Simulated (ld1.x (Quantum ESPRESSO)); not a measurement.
**No: pseudopotential generation (part 2 of 2)**

Continued. System: nobelium (No, Z = 102), core [Xe] 4f14 5d10, reference valence 5f14 6s2 6p6 7s2 7p0, valence charge 24. Method: RRKJ potential, BLYP, scalar-relativistic, made with ld1.x (Quantum ESPRESSO) 7.5.

## Output of the test run (extracts), continued
```
     ---------------------- Testing the pseudopotential ----------------------

     No
     scalar relativistic calculation

     atomic number is102.00   valence charge is 24.00
     dft =BLYP   lsd =0 sic =0 latt =0  beta=0.20 tr2=1.0E-14
     mesh =1299 r(mesh) =  99.48702 xmin = -7.00 dx = 0.01250

     n l     nl             e AE (Ry)        e PS (Ry)    De AE-PS (Ry)
     4 3     5F   1(14.00)       -0.55957       -0.56896        0.00939  !
     1 0     6S   1( 2.00)       -4.84498       -4.85312        0.00815  !
     2 1     6P   1( 6.00)       -2.02114       -2.02816        0.00702  !
     2 0     7S   1( 1.00)       -0.39555       -0.42315        0.02760  !
     3 1     7P   1( 1.00)       -0.11063       -0.11038       -0.00026

     eps = 8.0E-15  iter = 20

     Etot =  -73187.627191 Ry,  -36593.813595 Ha, -995768.395960 eV
     Etotps =  -482.720967 Ry,    -241.360483 Ha,   -6567.753340 eV
     dEtot_ae =       0.265115 Ry
     dEtot_ps =       0.289193 Ry,   Delta E=      -0.024078 Ry

     Ekin =     305.633496 Ry,     152.816748 Ha,    4158.355557 eV
     Encl =    -818.302086 Ry,    -409.151043 Ha,  -11133.567062 eV
     Ehrt =     390.193641 Ry,     195.096821 Ha,    5308.854943 eV
     Ecxc =    -119.838139 Ry,     -59.919069 Ha,   -1630.480943 eV
     (Ecc =     -68.641480 Ry,     -34.320740 Ha,    -933.914912 eV)
     Epseu=    -240.407880 Ry,    -120.203940 Ha,   -3270.915835 eV

     ---------------------- End of pseudopotential test ----------------------

     ---------------------- Testing the pseudopotential ----------------------

     No
     scalar relativistic calculation

     atomic number is102.00   valence charge is 24.00
     dft =BLYP   lsd =0 sic =0 latt =0  beta=0.20 tr2=1.0E-14
     mesh =1299 r(mesh) =  99.48702 xmin = -7.00 dx = 0.01250

     n l     nl             e AE (Ry)        e PS (Ry)    De AE-PS (Ry)
     4 3     5F   1(14.00)       -1.33817       -1.32562       -0.01255  !
     1 0     6S   1( 1.00)       -5.61392       -5.60505       -0.00887  !
     2 1     6P   1( 6.00)       -2.72121       -2.71956       -0.00165
     2 0     7S   1( 2.00)       -0.83268       -0.87672        0.04404  !
     3 1     7P   1( 0.00)       -0.43401       -0.44994        0.01592  !

     eps = 4.3E-15  iter = 17

     Etot =  -73182.759773 Ry,  -36591.379887 Ha, -995702.171366 eV
     Etotps =  -477.873406 Ry,    -238.936703 Ha,   -6501.798918 eV
     dEtot_ae =       5.132533 Ry
     dEtot_ps =       5.136753 Ry,   Delta E=      -0.004220 Ry

     Ekin =     311.274876 Ry,     155.637438 Ha,    4235.110439 eV
     Encl =    -799.686604 Ry,    -399.843302 Ha,  -10880.290526 eV
     Ehrt =     373.216052 Ry,     186.608026 Ha,    5077.863069 eV
     Ecxc =    -119.066756 Ry,     -59.533378 Ha,   -1619.985742 eV
     (Ecc =     -68.641480 Ry,     -34.320740 Ha,    -933.914912 eV)
     Epseu=    -243.610974 Ry,    -121.805487 Ha,   -3314.496158 eV

     ---------------------- End of pseudopotential test ----------------------

     ---------------------- Testing the pseudopotential ----------------------

     No
     scalar relativistic calculation

     atomic number is102.00   valence charge is 24.00
     dft =BLYP   lsd =0 sic =0 latt =0  beta=0.20 tr2=1.0E-14
     mesh =1299 r(mesh) =  99.48702 xmin = -7.00 dx = 0.01250

     n l     nl             e AE (Ry)        e PS (Ry)    De AE-PS (Ry)
     4 3     5F   1(12.00)       -3.94799       -4.01582        0.06783  !
     1 0     6S   1( 2.00)       -8.13436       -8.18875        0.05439  !
     2 1     6P   1( 6.00)       -5.09987       -5.16922        0.06935  !
     2 0     7S   1( 0.00)       -2.61842       -2.80329        0.18487  !
     3 1     7P   1( 0.00)       -1.92427       -2.02956        0.10529  !

     eps = 7.2E-15  iter = 15

     Etot =  -73181.016736 Ry,  -36590.508368 Ha, -995678.456141 eV
     Etotps =  -475.915679 Ry,    -237.957840 Ha,   -6475.162687 eV
     dEtot_ae =       6.875570 Ry
     dEtot_ps =       7.094480 Ry,   Delta E=      -0.218910 Ry

     Ekin =     284.404406 Ry,     142.202203 Ha,    3869.519076 eV
     Encl =    -737.422961 Ry,    -368.711481 Ha,  -10033.150510 eV
     Ehrt =     317.415661 Ry,     158.707831 Ha,    4318.660078 eV
     Ecxc =    -115.957099 Ry,     -57.978549 Ha,   -1577.676703 eV
     (Ecc =     -68.641480 Ry,     -34.320740 Ha,    -933.914912 eV)
     Epseu=    -224.355687 Ry,    -112.177843 Ha,   -3052.514627 eV

     ---------------------- End of pseudopotential test ----------------------
```

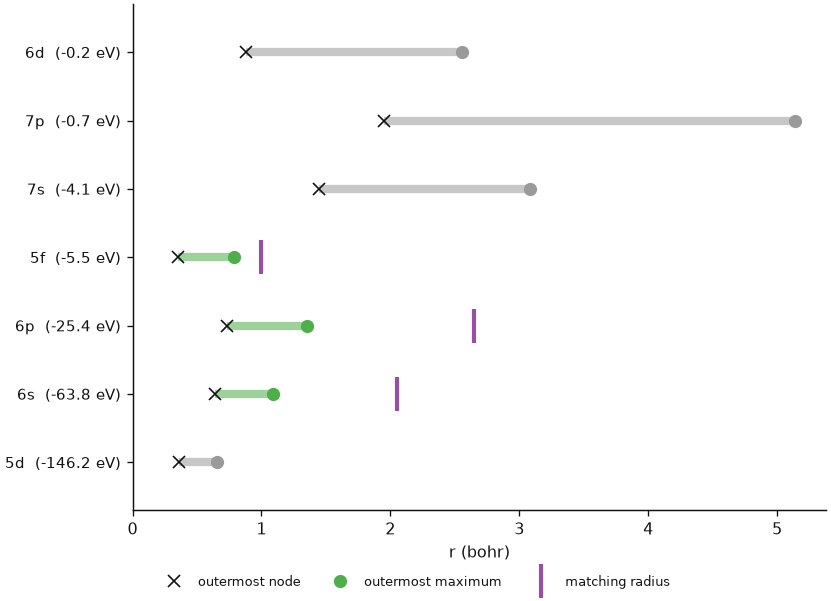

*Outer shells of the all-electron reference atom: each bar runs from the outermost node (or the nucleus) to the outermost maximum of u(r); the tick is the radius chosen for the pseudo-wave. Shells without a tick have no pseudo-wave of their own. Levels, nodes and maxima are from ld1.x, scalar-relativistic.*

- Radii against the shells: 6s: 2.05 bohr, outside the maximum; 6p: 2.65 bohr, outside the maximum; 5f: 1.00 bohr, outside the maximum.

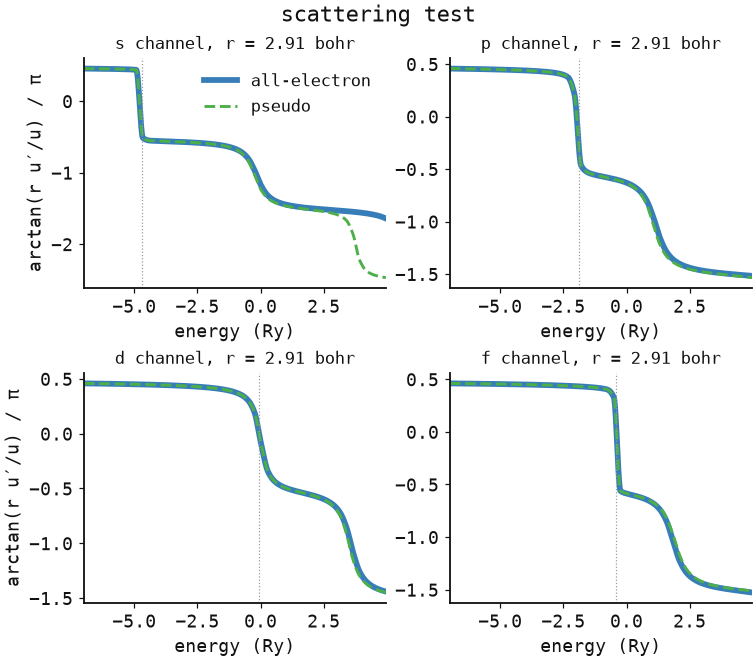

*Unwrapped phase arctan(r u′/u) in units of π against energy, all-electron (solid) and pseudo (dashed); the pseudo phase is matched to the all-electron one at the reference energy. Here u = r R(r). A near-vertical step is a level narrower than the spacing of the points behind the curves. The dotted line marks the reference energy of the channel.*

- Ghost states: Going away from the reference energies, the phases part by more than π/2 in: s at about 3.8 Ry (above its reference energy, pseudo phase lower). Such a step is either a state that only one of the two atoms has or an ordinary level shifted in energy. The separate test gives: no ghost state below the valence levels in the s, p, f, d channels.
- Range over which the phases agree within 0.05 rad: s: up to about -0.7 Ry; p: up to about 0.5 Ry; d: up to about 3.0 Ry; f: up to about 1.4 Ry. The potential isn't sound: the pseudo-atom misses its own reference levels by up to 0.28 eV.

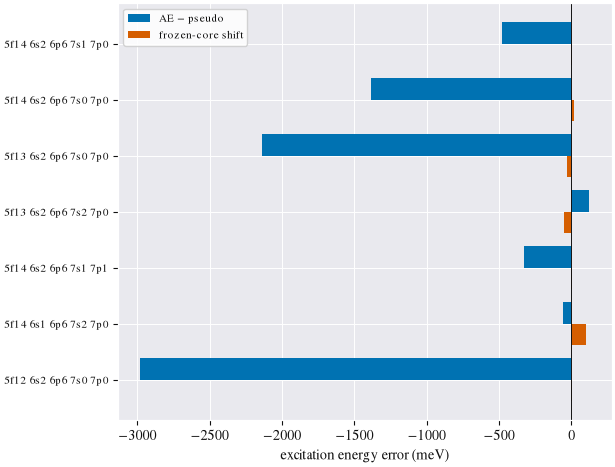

*Errors, all-electron minus pseudo, of the energies of valence configurations relative to the unpolarised reference 5f14 6s2 6p6 7s2 7p0. The frozen-core shift is the all-electron excitation energy with the core held at its reference shape less the relaxed one.*

- Worst configuration: 5f12 6s2 6p6 7s0 7p0 (charge +4): the error is -2978 meV on an all-electron energy of +93.55 eV relative to the reference, or 3.2 %. Note that the pseudo-atom misses its own reference levels by up to 0.28 eV.
- Frozen-core shift where the error is largest: +3.4 meV, beside an error of -2978 meV. Freezing the core raises the excitation energy, so by itself it would give an error of -3.4 meV; the rest, -2975 meV, comes from the pseudisation.
- Errors in meV: 5f14 6s2 6p6 7s1 7p0: -476; 5f14 6s2 6p6 7s0 7p0: -1388; 5f13 6s2 6p6 7s0 7p0: -2137; 5f13 6s2 6p6 7s2 7p0: +123; 5f14 6s2 6p6 7s1 7p1: -328; 5f14 6s1 6p6 7s2 7p0: -57; 5f12 6s2 6p6 7s0 7p0: -2978.

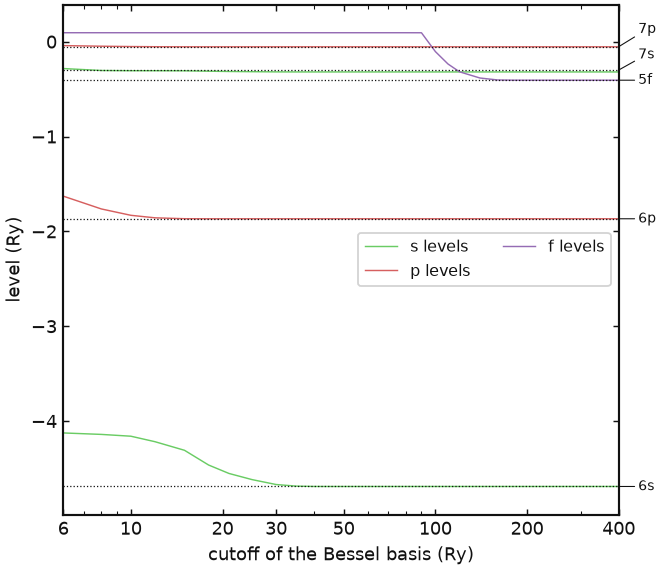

*The pseudo-atom Hamiltonian at the reference potential is diagonalised in spherical Bessel functions (20 bohr box) up to the cutoff. Curves: the lowest levels of each channel that holds a bound state. Dotted lines: the all-electron valence levels.*

- Ghost states: no ghost state below the valence levels in the s, p, f, d channels. Not every valence level is met: 7s ends 0.021 Ry too low at the highest cutoff, where a miss can come from the basis as well as from the potential.
- All-electron valence levels: 6s: -4.7 Ry; 7s: -0.30 Ry; 6p: -1.87 Ry; 7p: -0.05 Ry; 5f: -0.41 Ry.

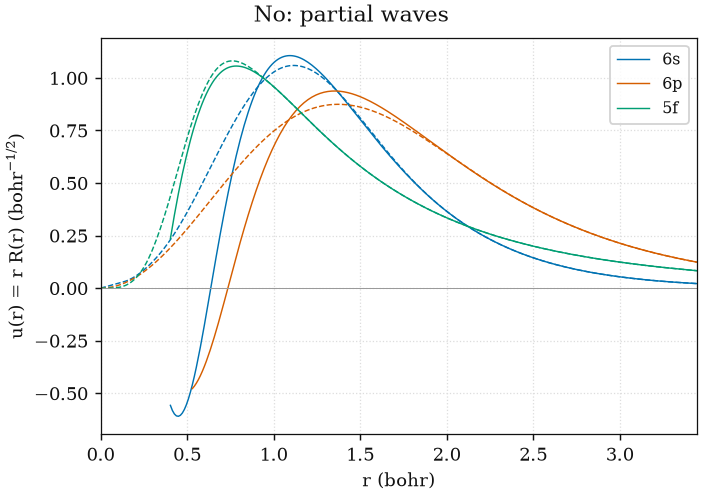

*All-electron valence functions (solid) with their pseudo partners (dashed). The innermost oscillations of some all-electron curves aren't drawn. Reference configuration 5f14 6s2 6p6 7s2 7p0.*

- Matching radii: 6s at 2.05 bohr; 6p at 2.65 bohr; 5f at 1.00 bohr. The curves merge smoothly, so the plot gives these only roughly.
- Nodes of the pseudo-waves: 6s has no node; 6p has no node; 5f has no node.
- Cutoffs needed: 180 Ry (loose) and 260 Ry (tight), as the cutoffs, on a coarse ladder, from which the occupation-weighted sum of valence levels, in a spherical-Bessel basis at the reference potential, stays within 10 and 1 mRy of its value at 400 Ry.

Outcome of the run: generated; the pseudo-atom misses its reference levels by up to 0.28 eV (7s, which has no pseudo-wave of its own).

Run time: the calculation behind this took 5.7 s of wall time on one thread (processor not recorded).
